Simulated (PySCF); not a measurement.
## Electronic structure of C$_{3}$H$_{6}$F$_{2}$SSi$_{2}$ in real space

```yaml
atoms:
  - { symbol: C, position_ang: [2.1013, -1.2573, 1.9783] }
  - { symbol: C, position_ang: [1.5386, -0.7578, 0.7490] }
  - { symbol: C, position_ang: [1.0696, -0.3564, -0.2876] }
  - { symbol: Si, position_ang: [0.3427, 0.3396, -1.8210] }
  - { symbol: F, position_ang: [-0.6057, -0.8068, -2.4461] }
  - { symbol: S, position_ang: [-0.8992, 2.0400, -1.3624] }
  - { symbol: Si, position_ang: [-2.5600, 1.1094, -0.4023] }
  - { symbol: F, position_ang: [-3.4753, 2.3204, 0.1085] }
  - { symbol: H, position_ang: [2.5534, -0.4381, 2.5368] }
  - { symbol: H, position_ang: [1.3209, -1.7139, 2.5865] }
  - { symbol: H, position_ang: [2.8643, -2.0042, 1.7609] }
  - { symbol: H, position_ang: [1.2550, 0.7515, -2.8613] }
  - { symbol: H, position_ang: [-2.1368, 0.3997, 0.7881] }
  - { symbol: H, position_ang: [-3.3694, 0.3737, -1.3495] }
```

Geometry: GFN2-xTB.

All numbers below come from PySCF 2.14.0, CAM-B3LYP/def2-SVPD, SCF density, gas phase.

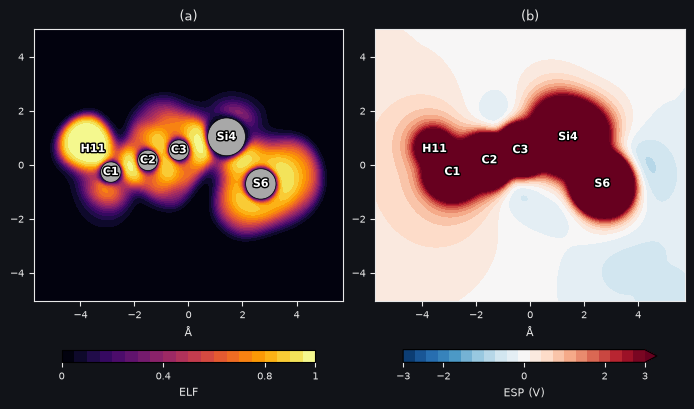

Figure 1. (a) electron localisation function; (b) electrostatic potential on the plane of atoms C3, Si4 and S6. Grey discs cover the atomic cores in the ELF map.

Interpret the plot.

Answer.
- The plane passes through C, Si, S and H nuclei.
- C–C (1.21 Å): the ELF peaks at about 0.85 between the atoms (a short, multiple covalent bond).
- C–Si (1.83 Å): the ELF peaks at about 0.95 between the atoms; a covalent bond.
- Si–S (2.15 Å): the ELF peaks at about 0.90 between the atoms: a shared electron pair.
- C–H (1.09 Å): the ELF climbs to about 1 towards the hydrogen, as it does in any bond to H (an ordinary covalent bond to hydrogen).
- The ELF also peaks beside S6, away from the bonds: lone-pair regions.
- In this plane, outside the dense part of the molecule, the potential is most negative (−0.8 V) near S6.

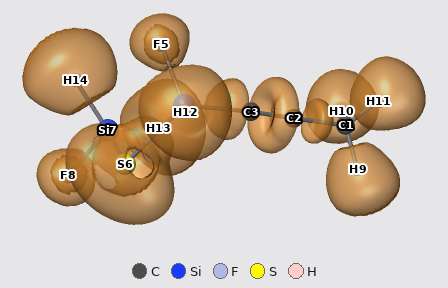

Figure 2. Isosurface of the electron localisation function at 0.8 (orange), seen from one side. Core shells and regions of very low density are left out.

Identify the bonds, lone pairs and shells in this picture.

Answer. At this value the surface marks out two regions between bonded C–C atoms (shared pairs), one region between bonded C–Si atoms (shared pairs), six regions around hydrogen nuclei, one region on S in which the atom's valence shell and bonds are merged and two regions wrapped around F (its lone pairs, merged into a ring or cap). Profiles from the grid: Si–F (1.60 Å): the ELF peaks at about 0.85 in the valence shell of F, 0.6 Å from its nucleus, and is about 0.45 at the midpoint.

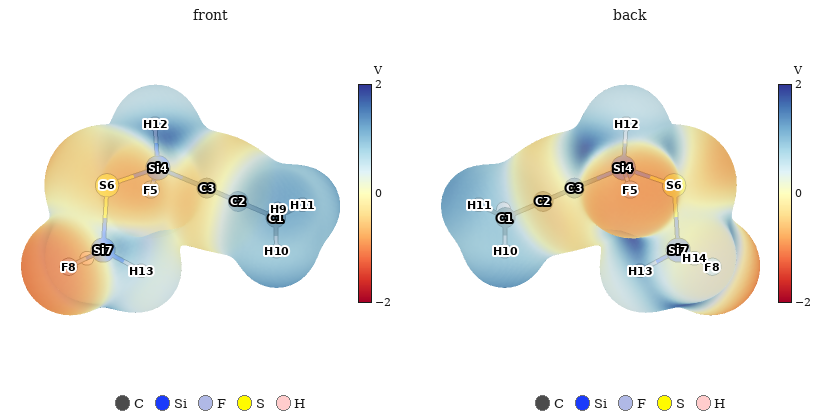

Figure 3. The electrostatic potential painted on the density surface at 0.002 e/bohr³, seen from the front and from behind; red is negative and blue positive.

Which sites attract a positive test charge, and which a negative one?

Answer. A positive charge is drawn to the negative regions and a negative charge to the positive ones. The most negative region (about −1.1 V, or −25 kcal/mol for a unit charge) lies over F8, the most positive (about +1.7 V, or +39 kcal/mol for a unit charge) over Si4 and Si7.

The TDDFT CAM-B3LYP/def2-SVPD run behind this (14 atoms in its input) took 2.2 min of wall time on one thread of Intel Xeon at 2.5 GHz, with a peak memory of 1.1 GiB. The host was shared with other jobs.
